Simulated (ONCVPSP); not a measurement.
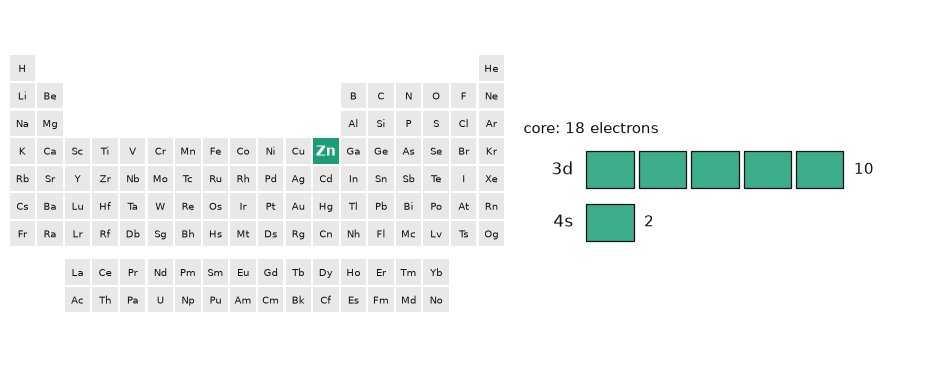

**Figure 1.** Left, the place of zinc in the periodic table; right, the valence shells of the reference configuration: a box for each of the 2l + 1 orbitals, shaded by the share of the shell that is filled, with the electron count at the right.

Run report: Zn, pseudopotential generation

System: zinc (Zn, Z = 30), core [Ar], reference valence 3d10 4s2, valence charge 12.
Method: ONCV potential, PBE, scalar-relativistic, made with ONCVPSP 4.0.1.

### The program's output (extracts)
```
ONCVPSP  (Optimized Norm-Conservinng Vanderbilt PSeudopotential)
scalar-relativistic version 4.0.1

#   n    l    f        energy (Ha)
    1    0    2.00    -3.5006446E+02
    2    0    2.00    -4.2567923E+01
    2    1    6.00    -3.6897366E+01
    3    0    2.00    -4.7492011E+00
    3    1    6.00    -3.0649849E+00
    3    2   10.00    -3.7265387E-01
    4    0    2.00    -2.1971926E-01

Reference configufation results
  iterations    29
  all-electron total energy (Ha)   -1.79601874D+03

Begin loop to  construct optimized pseudo wave functions
and semi-local pseudopoentials for all angular momenta

   Wellstate for l =  0  n =  5
     eigenvalue =   0.9803
     asymptotic potential =   1.4803
     half-point radius =  3.5520

Calculating optimized projector #   1

 for l=   0

    Fraction of norm inside rc  0.386603
    Optimizing pswf for qcut=   3.60 a_B^-1,  ecut=   6.47 Ha
    Residual kinetic energy error=  3.34D-04 Ha

    Energy error per electron        Cutoff
         Ha          eV             Ha
         0.01000     0.27211        3.45
         0.00100     0.02721        5.49
         0.00010     0.00272       12.30
         0.00001     0.00027       24.22

Calculating optimized projector #   2

 for l=   0

    Fraction of norm inside rc  0.257465
    Optimizing pswf for qcut=   3.60 a_B^-1,  ecut=   6.47 Ha
    Residual kinetic energy error=  9.39D-04 Ha

    Energy error per electron        Cutoff
         Ha          eV             Ha
         0.01000     0.27211        4.96
         0.00100     0.02721        6.60
         0.00010     0.00272       14.08
         0.00001     0.00027       25.11

   Wellstate for l =  1  n =  5
     eigenvalue =   0.2200
     asymptotic potential =   0.7200
     half-point radius =  9.9735

Calculating optimized projector #   1

 for l=   1

    Fraction of norm inside rc  0.073018
    Optimizing pswf for qcut=   4.70 a_B^-1,  ecut=  11.06 Ha
    Residual kinetic energy error=  2.76D-06 Ha

    Energy error per electron        Cutoff
         Ha          eV             Ha
         0.01000     0.27211        1.18
         0.00100     0.02721        4.50
         0.00010     0.00272        7.48
         0.00001     0.00027        9.59

   Wellstate for l =  2  n =  5
     eigenvalue =   1.8273
     asymptotic potential =   2.3273
     half-point radius =  3.7283

Calculating optimized projector #   1

 for l=   2

    Fraction of norm inside rc  0.755941
    Optimizing pswf for qcut=  10.61 a_B^-1,  ecut=  56.25 Ha
    Residual kinetic energy error=  9.14D-03 Ha

    Energy error per electron        Cutoff
         Ha          eV             Ha
         0.01000     0.27211       55.99
         0.00100     0.02721      191.93
         0.00010     0.00272      228.05
         0.00001     0.00027      250.21

Calculating optimized projector #   2

 for l=   2

    Fraction of norm inside rc  0.051182
    Optimizing pswf for qcut=  10.61 a_B^-1,  ecut=  56.25 Ha
    Residual kinetic energy error=  3.34D-03 Ha

    Energy error per electron        Cutoff
         Ha          eV             Ha
         0.01000     0.27211       50.41
         0.00100     0.02721       65.02
         0.00010     0.00272      154.87
         0.00001     0.00027      248.33

Construct Vanderbilt / Kleinmman-Bylander projectors

B matrix Hermiticity error, ll=   0
   1   2    6.3543E-05

  Orthonormal projector coefficients  7.8977E+00  5.9892E-01

B matrix Hermiticity error, ll=   2
   1   2   -2.4014E-04

  Orthonormal projector coefficients -1.4934E+01 -6.6537E+00

Model core correction analysis
  based on d2Exc/dn_idn_j

d2excae - all-electron derivatives

   -2.747084D-02   -6.134413D-03
   -6.133193D-03   -3.284590D-02

d2excps - pseudofunction derivatives with no core correction

   -4.353682D-02   -6.627632D-03
   -6.626105D-03   -3.364318D-02

rms 2nd derivative error    8.050427E-03

rmatch, rhocmatch    0.5901   39.4039

Teter function model core charge with specified parameters

d2excps - pseudofunction derivatives with core correction

   -3.400206D-02   -6.498857D-03
   -6.497315D-03   -3.359768D-02

rms 2nd derivative error    3.297250E-03

Pseudoatom total energy  -61.453036

Diagnostic tests using Vanderbilt-Kleinman-Bylander pseudopotentials
  1 or more projectors used as specified by nproj input data

   l    rcore       rmatch      e in        delta e   norm test  slope test

   0   2.2002334   2.2670372  -0.2197193  -0.0000007   1.0000250   1.0000408
   0   2.2002334   2.2670372   0.9802807   0.0000005   1.0001179   1.0001179

   1   1.9059751   1.9638446   0.2200000   0.0000036   1.0000012   1.0000012

   2   1.1531527   1.1881649  -0.3726539  -0.0000064   1.0001557   1.0001694
   2   1.1531527   1.1881649   1.8273461   0.0000203   1.0003448   1.0003448

 Testing for bound ghosts
   n   l    E NL Schr. Eq   E Basis Diag.   E Cutoff

       0                       -1.397715     38.58  WARNING - GHOST(-)
   1   0       -0.219720       -0.215534     38.58

   3   2       -0.372660       -0.366898    333.37

 Testing for highly-localized positive-energy ghosts
       l    <radius>/rc     E Basis Diag.   E Cutoff

       1        0.596600        1.100950     82.66  WARNING - GHOST(+)

Test configuration 0

   n   l     f        eae           eps        diff
   1   0  2.0000 -350.06445616
   2   0  2.0000  -42.56792348
   2   1  6.0000  -36.89736575
   3   0  2.0000   -4.74920109
   3   1  6.0000   -3.06498485
   3   2 10.0000   -0.37265387   -0.37266031   -6.44D-06
   4   0  2.0000   -0.21971926   -0.21971991   -6.57D-07

    Total energies and differences
      AE_ref= -1.79601874D+03  AE_tst= -1.79601874D+03  dif=  0.00D+00
      PS_ref= -6.14530358D+01  PS_tst= -6.14530358D+01  dif=  2.98D-13
      PSP excitation error= -2.98D-13

Test configuration 1

   n   l     f        eae           eps        diff
   1   0  2.0000 -350.42135238
   2   0  2.0000  -42.91734076
   2   1  6.0000  -37.24740084
   3   0  2.0000   -5.10449800
   3   1  6.0000   -3.42081080
   3   2 10.0000   -0.72618666   -0.72445709    1.73D-03
   4   0  1.0000   -0.51441851   -0.51415030    2.68D-04

    Total energies and differences
      AE_ref= -1.79601874D+03  AE_tst= -1.79565534D+03  dif=  3.63D-01
      PS_ref= -6.14530358D+01  PS_tst= -6.10896603D+01  dif=  3.63D-01
      PSP excitation error=  2.56D-05

Test configuration 2

   n   l     f        eae           eps        diff
   1   0  2.0000 -350.83756540
   2   0  2.0000  -43.32207430
   2   1  6.0000  -37.65307431
   3   0  2.0000   -5.51656336
   3   1  6.0000   -3.83325218
   3   2 10.0000   -1.13393886   -1.12857838    5.36D-03

    Total energies and differences
      AE_ref= -1.79601874D+03  AE_tst= -1.79497759D+03  dif=  1.04D+00
      PS_ref= -6.14530358D+01  PS_tst= -6.04129258D+01  dif=  1.04D+00
      PSP excitation error=  1.04D-03

Test configuration 3

   n   l     f        eae           eps        diff
   1   0  2.0000 -351.62881192
   2   0  2.0000  -44.13272502
   2   1  6.0000  -38.46184034
   3   0  2.0000   -6.28704514
   3   1  6.0000   -4.59603184
   3   2  9.0000   -1.86385530   -1.86519623   -1.34D-03

    Total energies and differences
      AE_ref= -1.79601874D+03  AE_tst= -1.79348800D+03  dif=  2.53D+00
      PS_ref= -6.14530358D+01  PS_tst= -5.89259917D+01  dif=  2.53D+00
      PSP excitation error=  3.70D-03

Test configuration 4

   n   l     f        eae           eps        diff
   1   0  2.0000 -350.14717402
   2   0  2.0000  -42.64629352
   2   1  6.0000  -36.97601048
   3   0  2.0000   -4.83172740
   3   1  6.0000   -3.14775197
   3   2 10.0000   -0.45364362   -0.45361295    3.07D-05
   4   0  1.0000   -0.27200652   -0.27197534    3.12D-05
   4   1  1.0000   -0.07720344   -0.07750185   -2.98D-04

    Total energies and differences
      AE_ref= -1.79601874D+03  AE_tst= -1.79583182D+03  dif=  1.87D-01
      PS_ref= -6.14530358D+01  PS_tst= -6.12664514D+01  dif=  1.87D-01
      PSP excitation error=  3.44D-04
```

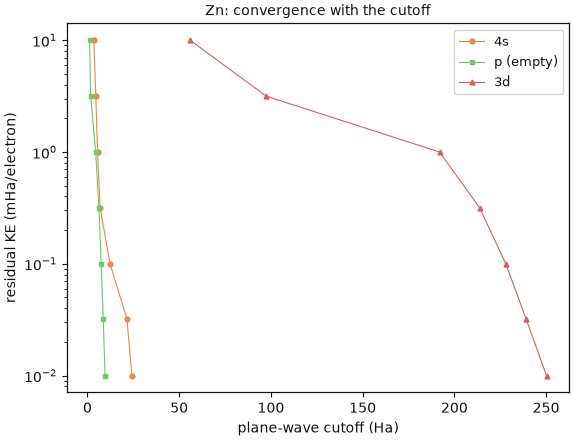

**Figure 2.** Residual kinetic energy of the pseudo-waves (the first of each channel, and further valence shells) beyond the plane-wave cutoff, as the generator prints it.

- Cutoffs for 1 mHa per electron: 3d: 192 Ha; 4s: 5.5 Ha; p (empty): 4.5 Ha.
- Hardest wave at 1 mHa per electron: 3d, with rc = 1.15 bohr and qcut = 10.6 1/bohr. The optimisation minimises, but can't always remove, the kinetic energy above qcut²/2 = 56.2 Ha, and a larger rc would as a rule soften the wave at some cost in transferability.
- Cutoffs for the occupied states: 192 Ha for 1 mHa and 228 Ha for 0.1 mHa per electron. The first is set by 3d. The potential isn't sound: its ghost test gives GHOST(-) flagged for s at -38.0 eV; GHOST(+) flagged for p at 30.0 eV.

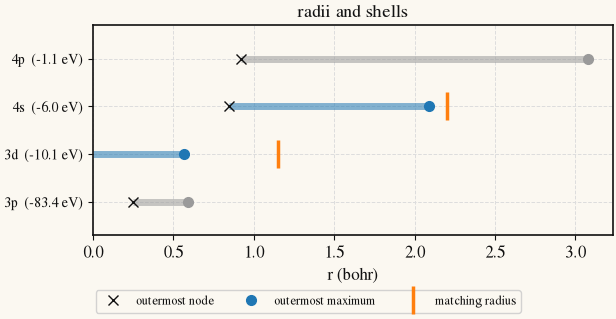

**Figure 3.** Outer shells of the all-electron reference atom: each bar runs from the outermost node (or the nucleus) to the outermost maximum of u(r); the tick is the radius chosen for the pseudo-wave. Shells without a tick have no pseudo-wave of their own. Levels, nodes and maxima are from ld1.x, scalar-relativistic.

- Radii against the shells: 3d: 1.15 bohr, outside the maximum; 4s: 2.20 bohr, outside the maximum.

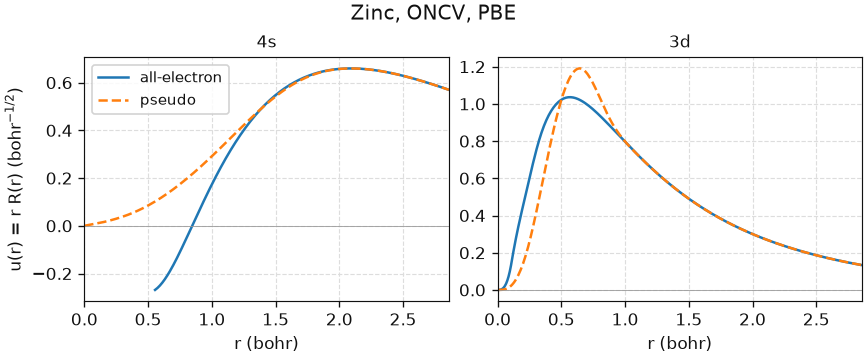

**Figure 4.** Partial waves u(r) = r R(r), all-electron (solid) and pseudo (dashed). The innermost oscillations of some all-electron curves aren't drawn. Reference configuration 3d10 4s2.

- Matching radii: 4s at 2.20 bohr; 3d at 1.15 bohr. The curves merge smoothly, so the plot gives these only roughly.
- Nodes of the pseudo-waves: 4s has no node; 3d has no node.
- Cutoffs needed: 192 Ha (loose) and 228 Ha (tight), as the cutoffs at which the residual kinetic energy of the hardest occupied pseudo-wave falls to 1 and 0.1 mHa per electron.

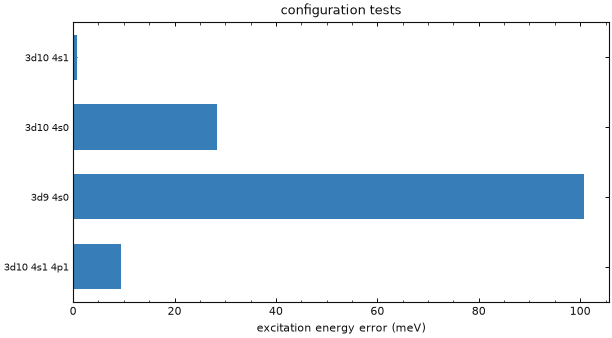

**Figure 5.** Errors, all-electron minus pseudo, of the energies of valence configurations relative to the unpolarised reference 3d10 4s2.

- Worst configuration: 3d9 4s0 (charge +3): the error is +101 meV on an all-electron energy of +68.87 eV relative to the reference, or 0.15 %.
- Configurations within 10 meV and within 50 meV: 2 and 3 of 4.

### Input file
```
# ATOM AND REFERENCE CONFIGURATION
# atsym  z   nc   nv     iexc    psfile
  Zn 30.00    5    2        4      upf
#
#   n    l    f
    1    0    2.00
    2    0    2.00
    2    1    6.00
    3    0    2.00
    3    1    6.00
    3    2   10.00
    4    0    2.00
#
# PSEUDOPOTENTIAL AND OPTIMIZATION
# lmax
    2
#
#   l,   rc,      ep,       ncon, nbas, qcut
    0    2.20    0.00    4    7    3.60
    1    1.90    0.22    4    9    4.70
    2    1.15    0.00    5    9   10.60
#
# LOCAL POTENTIAL
# lloc, lpopt,  rc(5),   dvloc0
    4    5    1.00    0.00
#
# VANDERBILT-KLEINMAN-BYLANDER PROJECTORs
# l, nproj, debl
    0    2    1.20
    1    1    2.50
    2    2    2.20
#
# MODEL CORE CHARGE
# icmod, fcfact, rcfact
    3    2.25    1.55
#
# LOG DERIVATIVE ANALYSIS
# epsh1, epsh2, depsh
   -2.00    5.00    0.02
#
# OUTPUT GRID
# rlmax, drl
    6.00    0.01
#
# TEST CONFIGURATIONS
# ncnf
    4
# nvcnf
#   n    l    f
    2
    3    2   10.00
    4    0    1.00
#
    2
    3    2   10.00
    4    0    0.00
#
    2
    3    2    9.00
    4    0    0.00
#
    3
    3    2   10.00
    4    0    1.00
    4    1    1.00
#
```

Launched with:
```bash
oncvpsp.x < Zn.dat > Zn.out
```

### Key numbers

- outcome: generated, with a ghost state
- cutoffs needed: 192 Ha and 228 Ha (the cutoffs at which the residual kinetic energy of the hardest occupied pseudo-wave falls to 1 and 0.1 mHa per electron)
- ghost test: GHOST(-) flagged for s at -38.0 eV; GHOST(+) flagged for p at 30.0 eV
- largest excitation error: +101 meV (all-electron minus pseudo) for 3d9 4s0, out of 4 test configurations
- rms error of d²Exc/dni dnj: 8.05 mHa without and 3.30 mHa with the model core
- clearest signs, in the scattering phases, of states that the all-electron atom lacks: p near 1.1 Ha
- range over which the phases arctan(r R′/R) at the test radius agree within 0.05 rad (a looser test near the poles than one of phase shifts): p: up to about 0.7 Ha; d: over the whole range computed; s: not judged, the stored energies step over a narrow level; f: not judged, local potential alone
- hardware: 1 CPU thread, shared host
- wall time: 3.1 s

### Notes

The potential has a bound ghost state, so it can't be used as it stands.
